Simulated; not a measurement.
Geometry relaxation of C2H7NSi (charge +1)

System: C2H7NSi, charge +1, multiplicity 2.
Method: HF/STO-3G, UHF.

The geometry was optimised with HF/STO-3G. Figures and captions count atoms from 1; the log counts them from 0 in places.

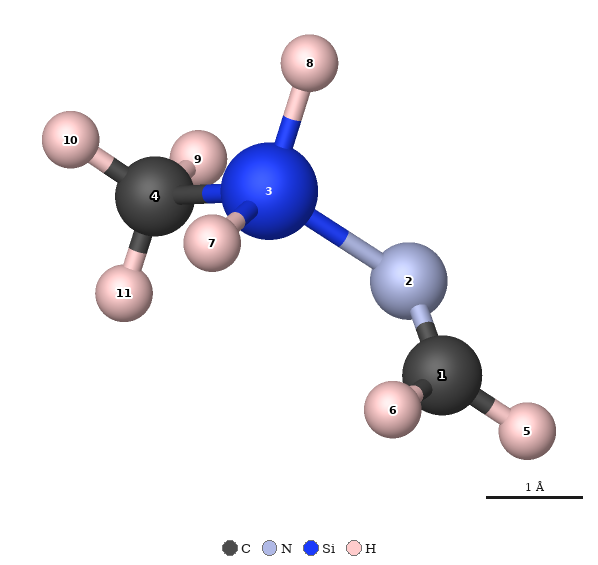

**Figure 1.** The input geometry (ball-and-stick view, seen at a tilt; atoms are numbered from 1 in the order of the input). Bond lengths as drawn: C–H 1.08 to 1.10 Å, C–N 1.26 Å, C–Si 1.86 Å, H–Si 1.42 to 1.43 Å and N–Si 1.79 Å.

### The input
```yaml
crystal:
  periodic: [false, false, false]
  atoms:
    - {symbol: C, position_ang: [-0.761531, 2.013851, 0.395878]}
    - {symbol: "N", position_ang: [-0.779012, 1.020918, -0.384826]}
    - {symbol: Si, position_ang: [-0.392772, -0.605851, 0.240865]}
    - {symbol: C, position_ang: [1.062093, -1.274667, -0.700979]}
    - {symbol: H, position_ang: [-0.996013, 3.014569, 0.026100]}
    - {symbol: H, position_ang: [-0.524687, 1.983511, 1.464864]}
    - {symbol: H, position_ang: [-0.100454, -0.537964, 1.634904]}
    - {symbol: H, position_ang: [-1.542277, -1.420690, 0.039025]}
    - {symbol: H, position_ang: [0.855177, -1.310318, -1.762319]}
    - {symbol: H, position_ang: [1.302896, -2.278804, -0.376366]}
    - {symbol: H, position_ang: [1.941979, -0.661655, -0.556647]}
basis:
  gaussian:
    orbitals: STO-3G
total_charge: 1
magnetization:
  spin_polarized: true
  initial_magnetization: 1
hamiltonian:
  xc: hf
relax: {}
```

Machine: 1 thread of Arm Neoverse V2, 24 GiB of memory available, shared host.

Command:
```bash
dft run job.yaml --threads 1 --pin off --max-ram 3480MiB --events-out events.jsonl --progress --plain --runs-dir runs
```

### What the program printed
```
The last accepted step is kept in runs//last_step.txt (removed where the run ends without a failure and the disk answers)
Functional definition: HF
  name "HF"
  exchange = exact_x
  correlation = 0
437 factors; integrals over basis functions are off by at most 1.3e-5 eV
mean field evaluation 1: about -11371.7553 eV, gradient 1.7e1 eV
mean field evaluation 2: about -11371.8233 eV, gradient 1.7e1 eV
mean field evaluation 4: about -11374.3450 eV, gradient 2.9e0 eV
mean field evaluation 8: about -11374.6780 eV, gradient 8.6e-1 eV
mean field evaluation 16: about -11374.7674 eV, gradient 9.7e-6 eV
mean field -11374.76742204 eV, -418.0149926656 hartree, gradient 9.7e-6 eV, S^2 1.034513; 0 other end points of the search recorded, 0 dependent functions left out
the calculation of the forces begins
reference -11374.76742204 eV, -418.0149926656 hartree; 20, 19 occupied and 11, 12 virtual orbitals, 437 factors
relax step   1: F+E_penalty+E_count = -11374.76742204 eV  Δ(F+E_penalty+E_count) = +0.000e0 eV  max|allowed force component| = 4.961e0 eV/Å  Δτ_max = 0.0000 Å  (45 SCF iters, accepted)
these checks for a lower state are left out or cut short: starts, cluster_reference, orbital_swaps, neighbouring_geometries, increment
437 factors; integrals over basis functions are off by at most 1.7e-5 eV
mean field -11375.60914303 eV, -418.0459253416 hartree, gradient 1.2e-5 eV, S^2 1.177651; 0 other end points of the search recorded, 0 dependent functions left out
[... from here on the field's lines of each further geometry are left out, up to the last ...]
relax step   2: F+E_penalty+E_count = -11375.60914303 eV  Δ(F+E_penalty+E_count) = -8.417e-1 eV  max|allowed force component| = 1.838e0 eV/Å  Δτ_max = 0.1776 Å  (40 SCF iters, accepted)
relax step   3: F+E_penalty+E_count = -11375.79766977 eV  Δ(F+E_penalty+E_count) = -1.885e-1 eV  max|allowed force component| = 6.346e-1 eV/Å  Δτ_max = 0.1870 Å  (38 SCF iters, accepted)
relax step   4: F+E_penalty+E_count = -11375.84514680 eV  Δ(F+E_penalty+E_count) = -4.748e-2 eV  max|allowed force component| = 1.605e0 eV/Å  Δτ_max = 0.1999 Å  (37 SCF iters, accepted)
relax step   5: F+E_penalty+E_count = -11375.92364907 eV  Δ(F+E_penalty+E_count) = -7.850e-2 eV  max|allowed force component| = 6.445e-1 eV/Å  Δτ_max = 0.2000 Å  (37 SCF iters, accepted)
relax step   6: F+E_penalty+E_count = -11375.94335395 eV  Δ(F+E_penalty+E_count) = -1.970e-2 eV  max|allowed force component| = 1.324e-1 eV/Å  Δτ_max = 0.1335 Å  (38 SCF iters, accepted)
relax step   7: F+E_penalty+E_count = -11375.94741252 eV  Δ(F+E_penalty+E_count) = -4.059e-3 eV  max|allowed force component| = 3.945e-2 eV/Å  Δτ_max = 0.0947 Å  (38 SCF iters, accepted)
relax step   8: F+E_penalty+E_count = -11375.93700124 eV  Δ(F+E_penalty+E_count) = +1.041e-2 eV  max|allowed force component| = 3.634e-1 eV/Å  Δτ_max = 0.0586 Å  (28 SCF iters, rejected (line search))
relax step   9: F+E_penalty+E_count = -11375.94802406 eV  Δ(F+E_penalty+E_count) = -6.115e-4 eV  max|allowed force component| = 8.323e-3 eV/Å  Δτ_max = 0.0240 Å  (32 SCF iters, accepted)
relax step  10: F+E_penalty+E_count = -11375.94809661 eV  Δ(F+E_penalty+E_count) = -7.255e-5 eV  max|allowed force component| = 1.929e-2 eV/Å  Δτ_max = 0.0162 Å  (32 SCF iters, accepted)
relax step  11: F+E_penalty+E_count = -11375.94810308 eV  Δ(F+E_penalty+E_count) = -6.471e-6 eV  max|allowed force component| = 2.438e-2 eV/Å  Δτ_max = 0.0044 Å  (33 SCF iters, accepted)
the calculation of the forces begins
reference -11375.94815263 eV, -418.0583837147 hartree; 20, 19 occupied and 11, 12 virtual orbitals, 438 factors
relax step  12: F+E_penalty+E_count = -11375.94815263 eV  Δ(F+E_penalty+E_count) = -4.955e-5 eV  max|allowed force component| = 3.619e-3 eV/Å  Δτ_max = 0.0065 Å  (33 SCF iters, accepted)
```

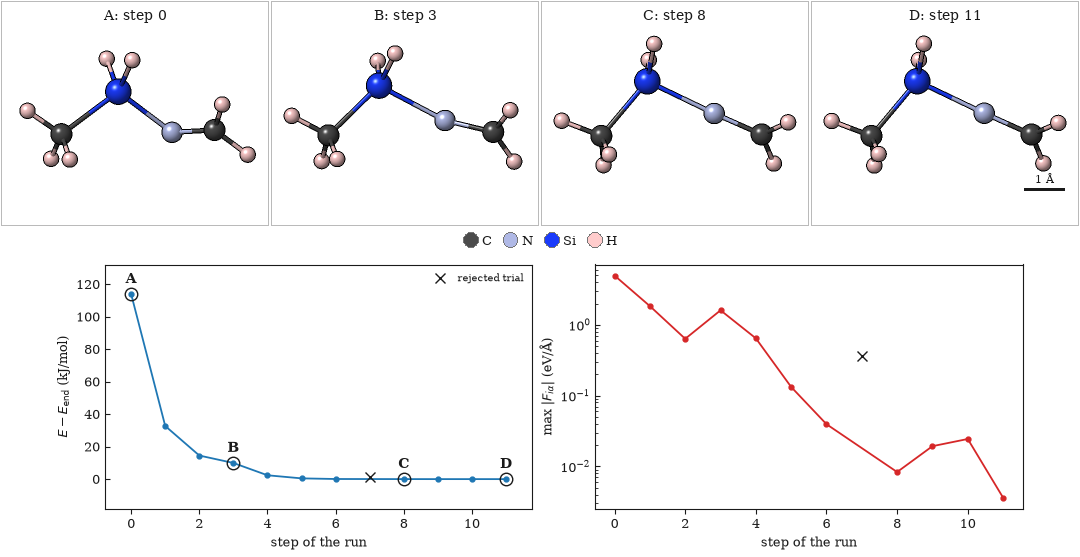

**Figure 2.** Frames of the relaxation (ball-and-stick view, seen on its broad side) above the curves, on which the letters mark them (the first geometry is step 0 here and step 1 in the log).

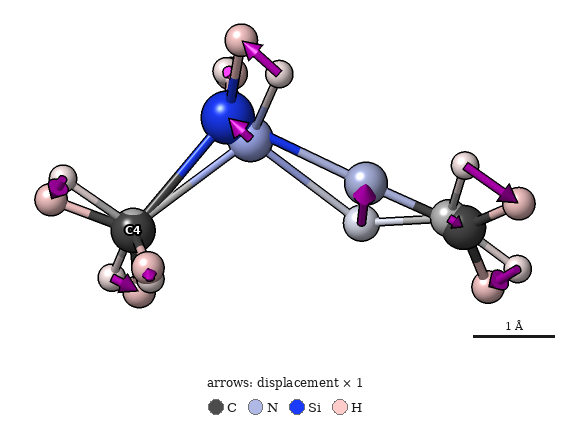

**Figure 3.** Start (faint) and end (solid) with the displacements as pink arrows, at true length (ball-and-stick view, seen on its broad side). The two geometries are laid on each other by the best rigid fit. The atom that moves furthest after the best rigid fit is H6 (0.82 Å). Largest moves by element: H 0.82 Å, N 0.79 Å, Si 0.40 Å, C 0.21 Å. Among the contacts that change: N2–Si3 1.785 → 1.897 Å, C1–N2 1.263 → 1.325 Å, Si3–C4 1.858 → 1.850 Å, C1–H5 1.092 → 1.098 Å. Among the angles that change: C1–N2–Si3 119.8° → 178.3°, N2–Si3–H7 110.1° → 99.3°, N2–Si3–H8 107.3° → 99.6°. The energy falls by 113.9 kJ/mol in 11 geometry steps. The largest force component goes from 5 to 0.0036 eV/Å. The line search rejected the trial step at point 7 (counted from 0) and went back. (Atoms are counted from 1 in the order of the input.)

```
438 factors; integrals over basis functions are off by at most 2.6e-5 eV
mean field -11375.94815263 eV, -418.0583837147 hartree, gradient 9.3e-6 eV, S^2 1.229507; 1 other end points of the search recorded, 0 dependent functions left out
the calculation of the forces begins
reference -11375.94815263 eV, -418.0583837147 hartree; 20, 19 occupied and 11, 12 virtual orbitals, 438 factors
Total energy: -11375.94815263 eV, -418.0583837147 hartree
Atom 0 at    -0.753460     2.226819     0.397756 Å, force    -0.000576     0.003471     0.000262 eV/Å
Atom 1 at    -0.588313     0.912440     0.372568 Å, force     0.000740    -0.003619    -0.000525 eV/Å
Atom 2 at    -0.354675    -0.969771     0.393361 Å, force     0.000117     0.000477     0.000732 eV/Å
Atom 3 at     1.073399    -1.251526    -0.747985 Å, force     0.000128    -0.000705    -0.000136 eV/Å
Atom 4 at    -1.067748     2.751298    -0.513691 Å, force    -0.000497    -0.000235    -0.000574 eV/Å
Atom 5 at    -0.574158     2.777370     1.330279 Å, force     0.000562     0.000217     0.000282 eV/Å
Atom 6 at    -0.125550    -1.157237     1.787173 Å, force    -0.000138    -0.000087    -0.000399 eV/Å
Atom 7 at    -1.644302    -1.373579    -0.057859 Å, force    -0.000619    -0.000783    -0.000126 eV/Å
Atom 8 at     0.847121    -0.918801    -1.753239 Å, force     0.000049     0.000894     0.000503 eV/Å
Atom 9 at     1.290227    -2.312986    -0.787489 Å, force    -0.000490     0.000925    -0.000003 eV/Å
Atom 10 at     1.962857    -0.741127    -0.400374 Å, force     0.000724    -0.000555    -0.000017 eV/Å
Dipole moment:    -0.253679     0.504602     0.159469 e Å
```

### Trajectory as extended XYZ (Å, eV, eV/Å), 12 frames, from step=1 to step=12
```
11
Properties=species:S:1:pos:R:3:forces:R:3 step=1 energy=-11374.76742
C    -0.7615    2.0139    0.3959   -0.5463   4.7225   0.8149
N    -0.7790    1.0209   -0.3848    0.1713  -1.5713   0.0297
Si   -0.3928   -0.6059    0.2409    0.9389  -4.9610  -0.4615
C     1.0621   -1.2747   -0.7010    0.0621   0.6055  -0.3003
H    -0.9960    3.0146    0.0261   -0.1144   0.3741  -0.2675
H    -0.5247    1.9835    1.4649    0.1374  -0.5748   0.2151
H    -0.1005   -0.5380    1.6349   -0.2098   1.0400  -0.0274
H    -1.5423   -1.4207    0.0390   -0.3129   0.4350  -0.1378
H     0.8552   -1.3103   -1.7623   -0.0153  -0.0525  -0.0521
H     1.3029   -2.2788   -0.3764   -0.1823  -0.0098   0.1662
H     1.9420   -0.6617   -0.5566    0.0712  -0.0078   0.0207
11
Properties=species:S:1:pos:R:3:forces:R:3 step=2 energy=-11375.60914
C    -0.7701    2.0924    0.4495   -0.3394   1.8382  -0.4328
N    -0.7517    0.9647   -0.2284    0.0856   0.3942   0.7235
Si   -0.3836   -0.7807    0.2412    0.1978  -0.9948   0.3576
C     1.1006   -1.3072   -0.7461   -0.2015  -0.0415   0.1591
H    -1.0204    3.0516   -0.0491    0.0780  -0.5500   0.0536
H    -0.5355    2.1495    1.5268    0.0026  -0.4463  -0.2361
H    -0.1521   -0.4630    1.6353   -0.0731  -0.3016  -0.6174
H    -1.6330   -1.4456    0.0002    0.3142   0.1464  -0.0120
H     0.8960   -1.3335   -1.8091   -0.0769   0.0016   0.0156
H     1.3516   -2.3109   -0.4260    0.1277  -0.0785  -0.0859
H     1.9635   -0.6744   -0.5738   -0.1149   0.0323   0.0748
11
Properties=species:S:1:pos:R:3:forces:R:3 step=3 energy=-11375.79767
C    -0.7695    2.1997    0.4482   -0.3755   0.2098  -0.5218
N    -0.7088    0.9748   -0.0981    0.1250   0.5907   0.6346
Si   -0.3582   -0.8551    0.2770   -0.1277  -0.1110   0.2073
C     1.1016   -1.3434   -0.7520   -0.0057   0.0065  -0.1559
H    -1.0531    3.0810   -0.1670    0.2348  -0.6008   0.2602
H    -0.6024    2.3241    1.5340    0.0320  -0.1571  -0.3543
H    -0.1291   -0.6109    1.6717   -0.0044  -0.2436  -0.2257
H    -1.6159   -1.4711   -0.0175    0.1432   0.1560   0.0071
H     0.8767   -1.2644   -1.8141    0.0704  -0.0310   0.2369
H     1.3698   -2.3784   -0.5381   -0.0917   0.2857  -0.0212
H     1.9543   -0.7132   -0.5235   -0.0005  -0.1053  -0.0670
11
Properties=species:S:1:pos:R:3:forces:R:3 step=4 energy=-11375.84515
C    -0.7991    2.2356    0.4533    0.0637   0.3471   0.5040
N    -0.6749    0.9902    0.0982    0.2762  -1.6053  -0.6564
Si   -0.3481   -0.8797    0.3034   -0.0226   0.4218  -0.2044
C     1.0937   -1.3296   -0.7568    0.3338   0.0746  -0.1215
H    -1.0533    2.9907   -0.2808   -0.1613   0.5641  -0.3020
H    -0.6266    2.4509    1.5087   -0.0316   0.5060   0.2974
H    -0.1230   -0.7836    1.6936    0.0818  -0.2295   0.4341
H    -1.6176   -1.3860   -0.0728   -0.1808  -0.1086  -0.0297
H     0.8672   -1.2677   -1.8098   -0.1628   0.1008  -0.1547
H     1.3768   -2.3524   -0.5555   -0.0946  -0.2354   0.1354
H     1.9702   -0.7255   -0.5611   -0.1016   0.1646   0.0979
11
Properties=species:S:1:pos:R:3:forces:R:3 step=5 energy=-11375.92365
C    -0.7788    2.2425    0.4278    0.0093   0.1076   0.1570
N    -0.6158    0.9571    0.1976    0.0854  -0.6445  -0.1488
Si   -0.3484   -0.9189    0.3456   -0.0223   0.1710  -0.1800
C     1.0897   -1.2977   -0.7549    0.0140  -0.0594   0.0284
H    -1.1014    2.9032   -0.3837   -0.0075   0.1630   0.0125
H    -0.5830    2.5960    1.4473   -0.0441   0.3088  -0.0077
H    -0.1275   -0.9756    1.7495    0.0116  -0.0528   0.0825
H    -1.6315   -1.3658   -0.0817   -0.0055  -0.0388   0.0272
H     0.8581   -1.1358   -1.7994   -0.0626   0.0729  -0.0049
H     1.3385   -2.3449   -0.6341    0.0469  -0.0585   0.0058
H     1.9654   -0.7171   -0.4936   -0.0252   0.0308   0.0280
11
Properties=species:S:1:pos:R:3:forces:R:3 step=6 energy=-11375.94335
C    -0.7690    2.2365    0.4213    0.0201   0.1324   0.0218
N    -0.5924    0.9320    0.2861   -0.0112   0.0148   0.0137
Si   -0.3517   -0.9442    0.3619   -0.0025  -0.0641   0.0269
C     1.0833   -1.2829   -0.7531    0.0301  -0.0244  -0.0033
H    -1.0928    2.8415   -0.4340   -0.0184  -0.0460  -0.0818
H    -0.5803    2.7167    1.3902    0.0137  -0.0548   0.0406
H    -0.1308   -1.0799    1.7630   -0.0058  -0.0026   0.0054
H    -1.6381   -1.3665   -0.0811   -0.0041  -0.0006   0.0030
H     0.8444   -1.0546   -1.7840    0.0201   0.0146  -0.0067
H     1.3328   -2.3364   -0.6915   -0.0217   0.0034  -0.0148
H     1.9599   -0.7194   -0.4584   -0.0203   0.0273  -0.0049
11
Properties=species:S:1:pos:R:3:forces:R:3 step=7 energy=-11375.94741
C    -0.7484    2.2286    0.4034   -0.0359  -0.0137  -0.0028
N    -0.6075    0.9125    0.3453    0.0395   0.0028   0.0009
Si   -0.3582   -0.9667    0.3847   -0.0348   0.0061   0.0052
C     1.0735   -1.2548   -0.7491    0.0098  -0.0007  -0.0127
H    -1.0535    2.7803   -0.4946    0.0052   0.0129  -0.0061
H    -0.5692    2.7502    1.3523    0.0086   0.0114   0.0023
H    -0.1309   -1.1333    1.7812    0.0031  -0.0093   0.0095
H    -1.6440   -1.3847   -0.0642   -0.0005  -0.0100   0.0034
H     0.8369   -0.9655   -1.7655    0.0046   0.0028   0.0046
H     1.3145   -2.3117   -0.7490    0.0034  -0.0030  -0.0064
H     1.9522   -0.7119   -0.4238   -0.0030   0.0006   0.0020
11
Properties=species:S:1:pos:R:3:forces:R:3 step=8 energy=-11375.93700 accepted=F
C    -0.7728    2.2183    0.4012    0.3634   0.0811  -0.1550
N    -0.6271    0.8998    0.3702   -0.0427   0.0177   0.0369
Si   -0.3645   -0.9793    0.3971   -0.0491  -0.0203  -0.0265
C     1.0678   -1.2365   -0.7458   -0.0060   0.0040  -0.0643
H    -1.0134    2.7551   -0.5290   -0.1189  -0.0596   0.1591
H    -0.5316    2.7666    1.3235   -0.1668  -0.0476  -0.0384
H    -0.1315   -1.1633    1.7906    0.0072   0.0136   0.0061
H    -1.6465   -1.4086   -0.0522    0.0007   0.0036   0.0004
H     0.8333   -0.9129   -1.7544    0.0130  -0.0303   0.0908
H     1.3075   -2.2949   -0.7803    0.0005   0.0805   0.0090
H     1.9442   -0.7013   -0.4004   -0.0013  -0.0427  -0.0182
11
Properties=species:S:1:pos:R:3:forces:R:3 step=9 energy=-11375.94802
C    -0.7527    2.2282    0.4010    0.0020  -0.0043   0.0027
N    -0.5922    0.9134    0.3609   -0.0004   0.0057   0.0001
Si   -0.3562   -0.9684    0.3894    0.0004   0.0012   0.0013
C     1.0735   -1.2539   -0.7490   -0.0021  -0.0083  -0.0004
H    -1.0608    2.7651   -0.5053   -0.0007  -0.0022  -0.0006
H    -0.5753    2.7664    1.3412   -0.0010   0.0007  -0.0031
H    -0.1281   -1.1483    1.7843    0.0006  -0.0013  -0.0001
H    -1.6447   -1.3768   -0.0609   -0.0007   0.0004   0.0004
H     0.8416   -0.9426   -1.7598    0.0027   0.0032   0.0010
H     1.3027   -2.3134   -0.7690   -0.0014   0.0035  -0.0020
H     1.9576   -0.7271   -0.4124    0.0006   0.0015   0.0007
11
Properties=species:S:1:pos:R:3:forces:R:3 step=10 energy=-11375.94810
C    -0.7526    2.2275    0.3989    0.0014  -0.0093  -0.0047
N    -0.5877    0.9126    0.3699   -0.0052   0.0134   0.0052
Si   -0.3556   -0.9702    0.3925    0.0069   0.0013  -0.0025
C     1.0731   -1.2523   -0.7485   -0.0043  -0.0023  -0.0068
H    -1.0621    2.7550   -0.5127    0.0029  -0.0048   0.0104
H    -0.5773    2.7748    1.3343   -0.0013  -0.0055  -0.0089
H    -0.1264   -1.1569    1.7865   -0.0009   0.0022  -0.0026
H    -1.6454   -1.3739   -0.0582    0.0003   0.0005  -0.0003
H     0.8436   -0.9271   -1.7558    0.0030  -0.0063   0.0105
H     1.2964   -2.3130   -0.7812   -0.0033   0.0193   0.0006
H     1.9594   -0.7335   -0.4052    0.0005  -0.0085  -0.0009
11
Properties=species:S:1:pos:R:3:forces:R:3 step=11 energy=-11375.94810
C    -0.7532    2.2273    0.3986    0.0028  -0.0047  -0.0032
N    -0.5871    0.9126    0.3719   -0.0066   0.0123   0.0030
Si   -0.3553   -0.9702    0.3932    0.0113   0.0098  -0.0041
C     1.0730   -1.2516   -0.7484    0.0088  -0.0244  -0.0121
H    -1.0633    2.7533   -0.5138    0.0032  -0.0072   0.0122
H    -0.5779    2.7764    1.3330   -0.0020  -0.0055  -0.0101
H    -0.1261   -1.1577    1.7871   -0.0005   0.0004  -0.0026
H    -1.6454   -1.3729   -0.0579    0.0012  -0.0013  -0.0006
H     0.8447   -0.9245   -1.7554    0.0020  -0.0007   0.0160
H     1.2943   -2.3127   -0.7834   -0.0100   0.0177   0.0002
H     1.9617   -0.7371   -0.4043   -0.0102   0.0036   0.0013
11
Properties=species:S:1:pos:R:3:forces:R:3 step=12 energy=-11375.94815
C    -0.7535    2.2268    0.3978   -0.0006   0.0035   0.0003
N    -0.5883    0.9124    0.3726    0.0007  -0.0036  -0.0005
Si   -0.3547   -0.9698    0.3934    0.0001   0.0005   0.0007
C     1.0734   -1.2515   -0.7480    0.0001  -0.0007  -0.0001
H    -1.0677    2.7513   -0.5137   -0.0005  -0.0002  -0.0006
H    -0.5742    2.7774    1.3303    0.0006   0.0002   0.0003
H    -0.1255   -1.1572    1.7872   -0.0001  -0.0001  -0.0004
H    -1.6443   -1.3736   -0.0579   -0.0006  -0.0008  -0.0001
H     0.8471   -0.9188   -1.7532    0.0000   0.0009   0.0005
H     1.2902   -2.3130   -0.7875   -0.0005   0.0009   0.0000
H     1.9629   -0.7411   -0.4004    0.0007  -0.0006   0.0000
```

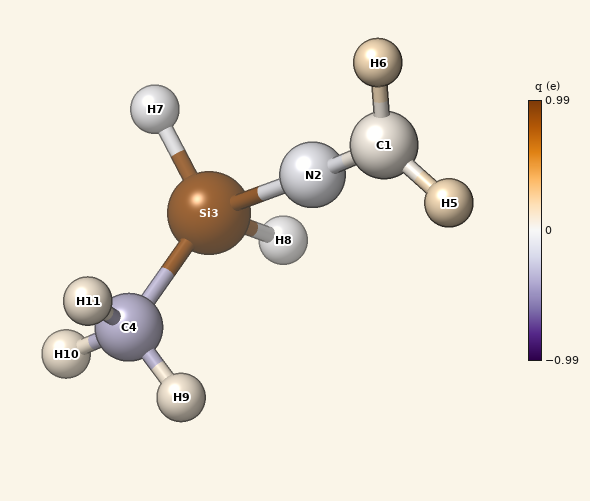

**Figure 4.** Mulliken charges, as the colour of each atom (ball-and-stick view, seen at a tilt; atoms are numbered from 1 in the order of the input; Mulliken charges depend strongly on the basis). By element: C −0.38 to +0.05, N −0.10, Si +0.94 and H −0.08 to +0.17 e.

### Results in brief

- outcome: converged
- total energy: −418.058384 hartree
- basis functions: 31
- largest force: 0.004 eV/Å
- ⟨S²⟩: 1.230
- SCF solution under orbital rotations: stable
- wall time: 8.7 s
- peak memory: 0.1 GiB

### Remarks

⟨S²⟩ is 1.23 against 0.75 for a pure state: the solution is spin-contaminated.
